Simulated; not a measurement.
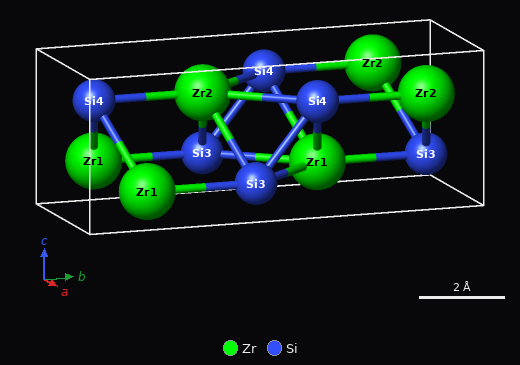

The input geometry (ball-and-stick view of the cell 2 times as large as that of the calculation, set on its symmetry axes, seen slightly off an axis; atoms are numbered from 1 in the order of the input). An atom can appear more than once, as a periodic image.

# ZrSi: density-of-states calculation

System: ZrSi (Cmcm, 4 atoms in the cell).
Method: DFT HSE06 form with exact-exchange fraction 0.15, screening 0.5 1/A, scalar-relativistic, plane waves, PAW, no spin polarisation.

Figures and captions count atoms from 1; the log counts them from 0 in places.

**Input**
```yaml
crystal:
  lattice:
    - [1.8783226626, -4.9588802714, 0.0]
    - [1.8783226626, 4.9588802714, 0.0]
    - [0.0, 0.0, 3.755055144]
  atoms:
    - { symbol: Zr, position: [0.8544913078, 0.1455086922, 0.25] }
    - { symbol: Zr, position: [0.1455086922, 0.8544913078, 0.75] }
    - { symbol: Si, position: [0.5783590127, 0.4216409873, 0.25] }
    - { symbol: Si, position: [0.4216409873, 0.5783590127, 0.75] }
basis:
  ecutwfc: 420
  ecutrho_ratio: 4
kpoints:
  mp_grid: { grid: [6, 6, 6] }
hamiltonian:
  xc: { preset: hse06, exx: { coeff: 0.15, omega: 0.5 } }
scf:
  occupations: { method: gaussian, width: 0.05 }
  n_extra_bands: 11
output:
  forces: true
  stress: true
  eigenvalues: true
  populations: true
  dos: { projected: true, de: 0.02 }
```

Run on 4 threads of Arm Neoverse V1, 24 GiB of memory available, shared host.

Launch command:
```bash
dft run input.yaml --threads 4 --pin off --max-ram 8192MiB --backend cpu --events-out ev --progress --plain --runs-dir out
```

**Log**
```
Warning: output.stress: scf.convergence.dr2_threshold = 1e-7 eV (the SCF's general default) is looser than the 4e-10 eV advised for a printed stress (1e-10 eV for each atom of the cell: 4). What an SCF threshold leaves in a stress goes as its square root, and in the free energy as the threshold itself, and one threshold admits the most on a small cell: of the crystals measured, under no hybrid functional and no lock of the moments, on runs that ended without the residual-converged pass, on stresses that held no estimate of that error, the worst erred by over 100 MPa in a component at 1e-7 eV an atom and by under 5 at 1e-10. Set scf.convergence.dr2_threshold to 4e-10 eV or tighter. The threshold is an SCF's pass mark: one that does not reach it within its budget of iterations ends unconverged, or closes short of it on a stop that the run arms, and scf.convergence.dr2_threshold's page says what that costs each kind of run
Warning: output.stress: scf.exx.energy_threshold = 1e-6 eV is looser than the 4e-8 eV advised for a stress under a hybrid functional (1e-8 eV for each atom of the cell: 4). Every SCF of the exchange loop can meet its threshold on dr2 while the loop round them stops early: no threshold on dr2 bounds what that leaves in the stress. Set scf.exx.energy_threshold to 4e-8 eV or tighter. The threshold is the loop's pass mark: a loop that does not reach it within its budget of cycles ends unconverged, and scf.exx.energy_threshold's page has the law
scf.n_extra_bands = 11 over 16 filled bands (N_el = 32.0): the run solves 27 bands
Engine: dft, aarch64-unknown-linux-gnu
Pseudopotentials: kind: paw
Pseudopotential: Zr, paw, valence charge 12, recommended cutoff 420 eV (normal), Zr.paw
Pseudopotential: Si, paw, valence charge 4, recommended cutoff 420 eV (normal), Si.paw
Functional definition: unnamed
  parameter a_1 = 0.15
  parameter omega_1 = 0.5/angstrom
  exchange = pbe_x + (-a_1)*pbe_x_sr(omega_1) + a_1*exact_x_sr(omega_1)
  correlation = pbe_c
Crystal: 4 atoms, lattice volume = 69.952 Å³
Basis set: ecut = 420 eV, 1363 PW (Γ), exchange–correlation on 72×72×54 points (8 copies of the dense FFT grid, shifted against one another)
Bands: 27, of which v1, the nominal top of the filled ones, is band 16 counted from 1 (15 counted from 0)
Symmetry: 8 space group operations
Space group: Cmcm (ITA 63), of the structure as read, at distance tolerance 4.1e-5 Å
k-points: 52 of 216
Non-local potential: Zr, projectors of the file, l = 0: 3, l = 1: 2, l = 2: 2, l = 3: 2
Non-local potential: Si, projectors of the file, l = 0: 2, l = 1: 2, l = 2: 2
PAW form: soft (Blöchl's): semilocal exchange-correlation on the pseudo side does not see the compensation charge
PAW frozen core: Zr, regenerated for the run's functional, and the local potential with it (the file was generated under x = pbe(κ = 0.804, μ = 0.2195149727645171), c = pbe(β = 0.06672455060314922))
PAW frozen core: Si, regenerated for the run's functional, and the local potential with it (the file was generated under x = pbe(κ = 0.804, μ = 0.2195149727645171), c = pbe(β = 0.06672455060314922))
PAW one-centre angular grid: Zr, 590 points (default); XC on 64 Gauss nodes
PAW one-centre angular grid: Si, 110 points (default); XC on 64 Gauss nodes
Initial density: superposition of atomic densities (neutral atoms: chi_scale 0, normalization atom), corrected by the library's trained network
Initial wavefunctions: pseudopotential atomic-orbital guess
Functional: x = pbe(κ = 0.804, μ = 0.2195149727645171), c = pbe(β = 0.06672455060314922), warm-up for x = pbe(κ = 0.804, μ = 0.2195149727645171) + 0.15 (exact − pbe) at short range (hse, ω = 0.5 Å⁻¹), c = pbe(β = 0.06672455060314922)
SCF iter   1: F=—  HF=-9643.065308 eV  |F-HF|=—  |Δ(HF+E_count)|=         —  Δρ=2.58e-3  dr2=1.04e-2  ethr=1.77e-3  ⟨swp⟩=7.2  Hψ=6098  notcnv=0
preconditioner: auto → none  [insulator: Δε(μ)=0.151 eV  Ē_g=7.987 eV  σ=0.050 eV  W_gap=0.85  n_scr=12 (ndim 8)  ℏωp=17.8 eV  f_vac=0.000  D(μ)=0.87/eV (n_scr^D=2)]
iter 2 solved again at ethr=2.91e-6 eV; its pass at ethr=3.25e-5 eV (dr2=9.30e-4 eV) is discarded
SCF iter   2: F=—  HF=-9643.063628 eV  |F-HF|=—  |Δ(HF+E_count)|=   1.68e-3  Δρ=1.04e-3  dr2=9.35e-4  ethr=2.91e-6  ⟨swp⟩=2.2  Hψ=5583  notcnv=0  defer=6
SCF iter   3: F=—  HF=-9643.063550 eV  |F-HF|=—  |Δ(HF+E_count)|=   7.87e-5  Δρ=5.15e-4  dr2=2.62e-4  ethr=2.91e-6  ⟨swp⟩=3.1  Hψ=2610  notcnv=0  defer=3
SCF iter   4: F=—  HF=-9643.063528 eV  |F-HF|=—  |Δ(HF+E_count)|=   2.19e-5  Δρ=1.93e-4  dr2=1.18e-5  ethr=8.17e-7  ⟨swp⟩=3.0  Hψ=2501  notcnv=0
SCF iter   5: F=—  HF=-9643.063535 eV  |F-HF|=—  |Δ(HF+E_count)|=   7.24e-6  Δρ=2.67e-5  dr2=2.31e-7  ethr=3.68e-8  ⟨swp⟩=3.1  Hψ=2473  notcnv=0
SCF iter   6: F=—  HF=-9643.063535 eV  |F-HF|=—  |Δ(HF+E_count)|=   2.23e-7  Δρ=4.69e-6  dr2=7.62e-9  ethr=7.22e-10  ⟨swp⟩=3.7  Hψ=3090  notcnv=0
SCF iter   7: F=-9643.063535 eV  HF=-9643.063535 eV  |F-HF|=4.55e-11  |Δ(HF+E_count)|=  3.27e-11  Δρ=7.96e-7  dr2=2.41e-10  ethr=2.38e-11  ⟨swp⟩=3.1  Hψ=2593  notcnv=0
SCF 1 converged in 7 iterations: F = -9643.063535 eV  dr2 = 2.41e-10
  greatest PAW one-centre occupation: 0.995 electrons in one spin orbital (limit 2), on the Zr atom at site 1 (counted from 0), in its partial waves of l = 0
Initial density: handed on by an earlier stage of this run
Initial wavefunctions: those handed on with the density
Functional: x = pbe(κ = 0.804, μ = 0.2195149727645171) + 0.15 (exact − pbe) at short range (hse, ω = 0.5 Å⁻¹), c = pbe(β = 0.06672455060314922)
Exchange kernel: α = 0.1500, screened, ω = 0.5000 Å⁻¹, Wigner–Seitz truncation, v(0) = 180.9513 eV·Å³, q-mesh 6×6×6, nearest image of the exchange supercell L = 22.53 Å, pair-density grid 24×24×18, without the augmentation charges, whose exchange is taken in its separable form by FFT convolution over the k-point mesh (sized by the pseudopotential files, 24×36×27 at the most), smooth part of the exact exchange by density-matrix convolution
Frozen-core exchange: fock
iter 1 solved again at ethr=2.84e-5 eV; its pass at ethr=1.00e-1 eV (dr2=9.10e-3 eV) is discarded
SCF iter   1: F=—  HF=-9646.465046 eV  |F-HF|=—  |Δ(HF+E_count)|=         —  Δρ=3.22e-3  dr2=1.32e-2  ethr=2.84e-5  ⟨swp⟩=4.5  Hψ=6982  notcnv=0
preconditioner: auto → none  [insulator: Δε(μ)=0.143 eV  Ē_g=8.395 eV  σ=0.050 eV  W_gap=0.86  n_scr=12 (ndim 8)  ℏωp=17.8 eV  f_vac=0.000  D(μ)=0.92/eV (n_scr^D=2)]
SCF iter   2: F=—  HF=-9646.460921 eV  |F-HF|=—  |Δ(HF+E_count)|=   4.12e-3  Δρ=1.07e-3  dr2=1.76e-3  ethr=2.84e-5  ⟨swp⟩=3.1  Hψ=3658  notcnv=0
SCF iter   3: F=—  HF=-9646.461097 eV  |F-HF|=—  |Δ(HF+E_count)|=   1.76e-4  Δρ=5.71e-4  dr2=3.04e-4  ethr=5.42e-6  ⟨swp⟩=3.0  Hψ=2566  notcnv=0
SCF iter   4: F=—  HF=-9646.461004 eV  |F-HF|=—  |Δ(HF+E_count)|=   9.29e-5  Δρ=2.22e-4  dr2=2.72e-5  ethr=9.38e-7  ⟨swp⟩=3.0  Hψ=2462  notcnv=0
SCF iter   5: F=—  HF=-9646.460999 eV  |F-HF|=—  |Δ(HF+E_count)|=   4.92e-6  Δρ=1.06e-4  dr2=9.98e-6  ethr=7.43e-8  ⟨swp⟩=3.0  Hψ=2709  notcnv=0
SCF iter   6: F=—  HF=-9646.461030 eV  |F-HF|=—  |Δ(HF+E_count)|=   3.11e-5  Δρ=5.38e-5  dr2=5.53e-6  ethr=2.08e-8  ⟨swp⟩=3.3  Hψ=3069  notcnv=0  defer=1
SCF iter   7: F=—  HF=-9646.461029 eV  |F-HF|=—  |Δ(HF+E_count)|=   1.49e-6  Δρ=1.75e-5  dr2=2.80e-7  ethr=1.69e-8  ⟨swp⟩=3.0  Hψ=2534  notcnv=0
SCF iter   8: F=-9646.461029 eV  HF=-9646.461029 eV  |F-HF|=9.39e-9  |Δ(HF+E_count)|=   4.32e-8  Δρ=3.33e-6  dr2=1.16e-7  ethr=5.24e-10  ⟨swp⟩=3.7  Hψ=3257  notcnv=0  defer=11
SCF 2 stopped early in 8 iterations: F = -9646.461029 eV  dr2 = 1.16e-7
  Residual-converged pass: ⟨swp⟩=3.0  Hψ=2707  notcnv=0  max |occ|·‖R‖ = 6.4e-6 eV (tolerance 6.7e-6 eV)  dr2=1.15e-7  dr2_onsite=1.68e-10  max |Δocc| = 1.0e-10
  greatest PAW one-centre occupation: 0.994 electrons in one spin orbital (limit 2), on the Zr atom at site 1 (counted from 0), in its partial waves of l = 0
hybrid outer 1: dexx = +6.686e-4 eV, tail = 4.47e-7 eV
Exchange kernel: α = 0.1500, screened, ω = 0.5000 Å⁻¹, Wigner–Seitz truncation, v(0) = 180.9513 eV·Å³, q-mesh 6×6×6, nearest image of the exchange supercell L = 22.53 Å, pair-density grid 24×24×18, without the augmentation charges, whose exchange is taken in its separable form by FFT convolution over the k-point mesh (sized by the pseudopotential files, 24×36×27 at the most), smooth part of the exact exchange by density-matrix convolution
Frozen-core exchange: fock
SCF iter   1: F=—  HF=-9646.461023 eV  |F-HF|=—  |Δ(HF+E_count)|=         —  Δρ=7.10e-6  dr2=1.43e-8  ethr=6.99e-9  ⟨swp⟩=6.3  Hψ=4034  notcnv=0
preconditioner: auto → none  [insulator: Δε(μ)=0.147 eV  Ē_g=8.368 eV  σ=0.050 eV  W_gap=0.85  n_scr=12 (ndim 8)  ℏωp=17.8 eV  f_vac=0.000  D(μ)=0.90/eV (n_scr^D=2)]
SCF iter   2: F=—  HF=-9646.461023 eV  |F-HF|=—  |Δ(HF+E_count)|=   1.19e-9  Δρ=3.49e-6  dr2=1.87e-9  ethr=4.32e-11  ⟨swp⟩=3.1  Hψ=2768  notcnv=0
SCF iter   3: F=—  HF=-9646.461023 eV  |F-HF|=—  |Δ(HF+E_count)|=  3.77e-10  Δρ=1.97e-7  dr2=8.09e-9  ethr=4.33e-12  ⟨swp⟩=3.0  Hψ=2409  notcnv=0
SCF iter   4: F=—  HF=-9646.461023 eV  |F-HF|=—  |Δ(HF+E_count)|=   1.74e-7  Δρ=1.84e-7  dr2=1.98e-10  ethr=1.00e-12  ⟨swp⟩=3.3  Hψ=3084  notcnv=0
SCF iter   5: F=-9646.461023 eV  HF=-9646.461023 eV  |F-HF|=3.64e-12  |Δ(HF+E_count)|=   1.81e-9  Δρ=2.27e-8  dr2=4.27e-11  ethr=1.00e-12  ⟨swp⟩=2.0  Hψ=2240  notcnv=0
SCF 3 converged in 5 iterations: F = -9646.461023 eV  dr2 = 4.27e-11
  Residual-converged pass: ⟨swp⟩=2.8  Hψ=2304  notcnv=0  max |occ|·‖R‖ = 2.7e-7 eV (tolerance 2.7e-7 eV)  dr2=4.27e-11  dr2_onsite=1.32e-14  max |Δocc| = 1.6e-13
```

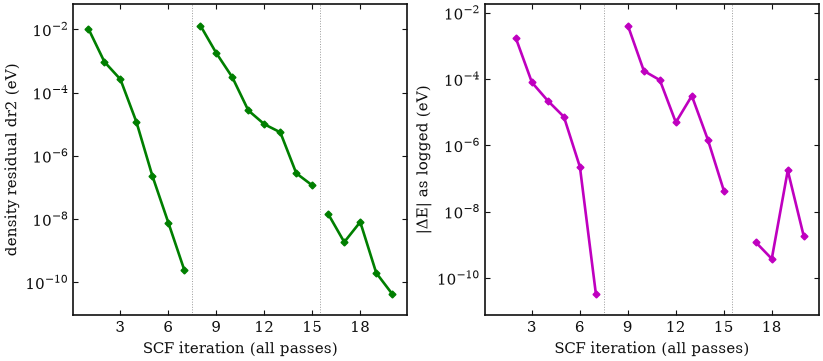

Convergence of the self-consistent field: density residual dr2 and size of the energy change against the SCF iteration. The run starts with a semilocal functional; after that each stretch between dotted lines is one SCF of the hybrid functional between two exact rebuilds of the exchange operator by the outer loop. Early passes are stopped at a loose threshold. The passes take 7, 8 and 5 iterations.

```
hybrid outer 2: dexx = +2.958e-9 eV, tail = 1.30e-10 eV, Δε = 2.28e-4 eV (about 2.54e-6 eV left of the loop's levels), ΔF = 1.10e-3 eV/Å (tail 5.68e-5)
hybrid SCF converged: 2 outer / 13 inner (+7 warm-up), last move |dexx| = 2.96e-9 eV, tail = 1.30e-10 eV
Stability not checked: this state was not tested for a lower state beside it, because the functional holds exact exchange (a hybrid, or Hartree-Fock), whose exchange loop this test does not read (fock_operator; see scf.lower_state_search)
Free energy (F): -9646.461023 eV
Frozen-core exchange: fock
Harris-Foulkes:  -9646.461023 eV  (|F-HF|=3.64e-12)
Internal energy: -9646.459898 eV  (E = F + TS)
E sigma→0 (E₀):  -9646.460461 eV
Entropy (-TS):   -0.001125 eV (-0.281 meV/atom)
Fermi energy:    13.861818 eV
--- Per-component energies (eV) ---
  E_band       = -164.079882
  E_kinetic    = 753.302303
  E_local      = -1326.235833  (includes V_loc(G=0)·N_el)
  E_nonlocal   = 208.776591
  E_hartree    = 433.336632
  E_xc         = -397.538343
  E_vxc        = -433.264931  (∫ρ·V_xc dr)
  E_exx        = -35.270817  (= α·E_x^exact, valence–valence)
  E_paw        = -6941.710486  (= ΣΔE_a)
  E_vpaw       = -162.789736  (= ΣTr[D̂ρ^β])
  E_aug_tail   = 0.000060  (compensation charges beyond the density's cutoff)
  E_ewald      = -2340.580544
  E_core_change = -0.539461  (= ΣΔE_core)
  E_smearing   = -0.001125  (= −TS)
  E_closure    = 0.000000  (closes the sum)
  Σ components = -9646.461023   (vs F -9646.461023, Δ=0.00e0)
--- Forces (eV/Å), atoms counted from 1 ---
  atom   1  Zr     0.00000000    -0.00361683     0.00000000
  atom   2  Zr    -0.00000000     0.00361683    -0.00000000
  atom   3  Si     0.00000000     0.00602280     0.00000000
  atom   4  Si    -0.00000000    -0.00602280    -0.00000000
  max |Σ_I F_I| component: 1.18e-16 eV/Å
--- Stress (GPa, compression-positive) ---
        1.138878      -0.000000       0.000000
       -0.000000       1.067770      -0.000000
        0.000000      -0.000000       0.956346
  P = ⅓ Tr σ = 1.0543 GPa (10.543 kbar)
--- Band table (eV; the first three rows and the last of 52) ---
  k-point 0: bands = ["-36.7569", "-36.6750", "-14.2622", "-14.0917", "-14.0665", "-13.9428", "-13.8542", "-13.8352", "1.7542", "6.5034", "10.1754", "11.0540", "11.0854", "11.1698", "12.9690", "14.2494", "14.2795", "14.9719", "15.3333", "15.8652", "16.2453", "17.2507", "17.4399", "18.7176", "20.0166", "20.2426", "20.2587"]
  k-point 1: bands = ["-36.7494", "-36.6785", "-14.2326", "-14.1180", "-14.0541", "-13.9469", "-13.9079", "-13.8563", "2.0855", "6.5904", "9.4178", "10.4064", "11.0338", "12.2435", "12.4916", "13.0017", "14.1846", "15.2292", "15.7506", "16.1204", "16.5479", "18.1390", "18.5622", "18.8499", "18.9009", "20.2181", "20.9954"]
  k-point 2: bands = ["-36.7305", "-36.6895", "-14.1624", "-14.1593", "-14.0233", "-14.0145", "-13.9613", "-13.9196", "3.0256", "5.9819", "8.8145", "10.8571", "10.8631", "11.3321", "11.7360", "12.2183", "15.1163", "15.8948", "16.2970", "16.6105", "17.0503", "18.1683", "18.3857", "19.1519", "19.8211", "20.3226", "20.9608"]
  k-point 51: bands = ["-36.7078", "-36.7078", "-14.3154", "-14.3154", "-13.9888", "-13.9888", "-13.8468", "-13.8468", "4.8106", "4.8106", "8.7189", "8.7189", "11.7104", "11.7104", "12.5051", "12.5051", "14.4181", "14.4181", "15.2738", "15.2738", "17.0068", "17.0068", "19.7372", "19.7372", "21.7341", "21.7341", "22.8035"]
--- Löwdin populations: 4 sites ---
  site symbol       q [e]
     0     Zr     11.7215
     1     Zr     11.7215
     2     Si      4.1551
     3     Si      4.1551
  spilling = 0.007712 (of n_electrons = 32.000000)
```

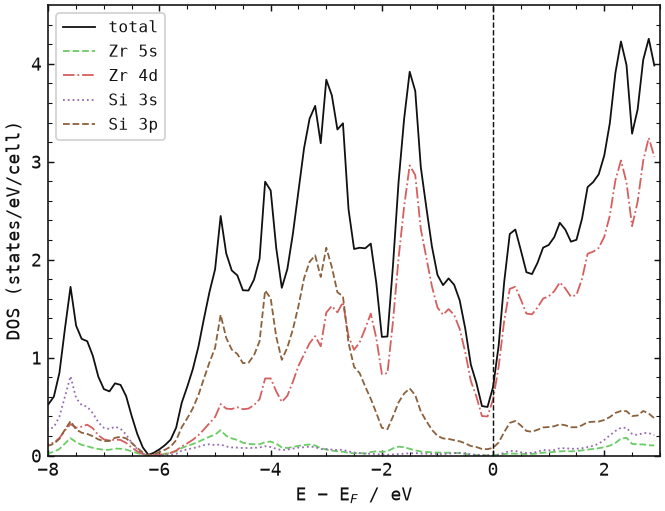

Density of states (projected on Löwdin-orthogonalised atomic shells), with energies from the Fermi level. There are states at the Fermi level: a metal at this level of theory.

**Key numbers**

```csv
quantity,value
outcome,converged
space group (tolerance 0.01 Å),Cmcm (63)
electrons treated,32
free energy,−9646.4610 eV
Fermi energy,13.862 eV
gap on the k-point mesh,none (metallic)
pressure,1.05 GPa
largest force (length of the vector),0.006 eV/Å
wall time,60 s (CPU time 3.2 min)
peak memory,2.9 GiB
```

**Notes**

The program warns: the exchange loop's threshold is looser than advised for the stress; the SCF threshold is looser than advised for the printed stress.
